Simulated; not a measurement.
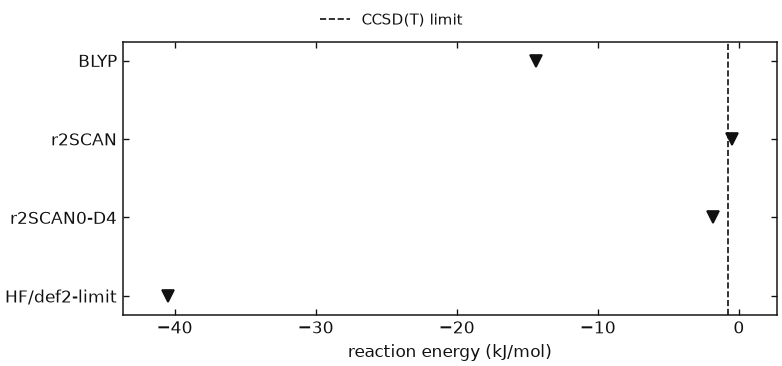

Electronic reaction energy of CH₈AlSbSi ([CH3][AlH][SiH2][SbH2]) + H₂Se ([SeH2]) → CH₇AlSeSi ([CH3][AlH][SiH2][SeH]) + SbH₃ ([SbH3]) (SMILES in brackets) at several levels (functionals in def2-TZVPP unless a basis is named), isolated molecules at PBE0-D4 triple-zeta geometries, minima by their frequencies, no zero-point or thermal terms. The line is frozen-core CCSD(T) at the basis limit (MP2 extrapolated from triple and quadruple zeta, plus CCSD(T) less MP2 in a smaller set). No dispersion term is added to BLYP and r2SCAN. Core potentials past Kr. The limit lies 4.8 kJ/mol from CCSD(T)/def2-TZVPP, so the line itself is uncertain by a part of that.

**Which level comes closest to the line (CCSD(T) limit), and which misses most?**

Closest r2SCAN (−0.5 kJ/mol), against −0.7 kJ/mol; farthest HF/def2-limit (−40.5 kJ/mol).

**What range do the values span, the line included?**

From −40.5 kJ/mol (HF/def2-limit) to −0.5 kJ/mol (r2SCAN).

Known limits of this run: no scalar relativity up to krypton; outer-core shells are correlated without core-valence functions, which makes the correlated values less sure; spin-orbit coupling is left out, and with Sb it can shift these values; one conformer of each flexible molecule.
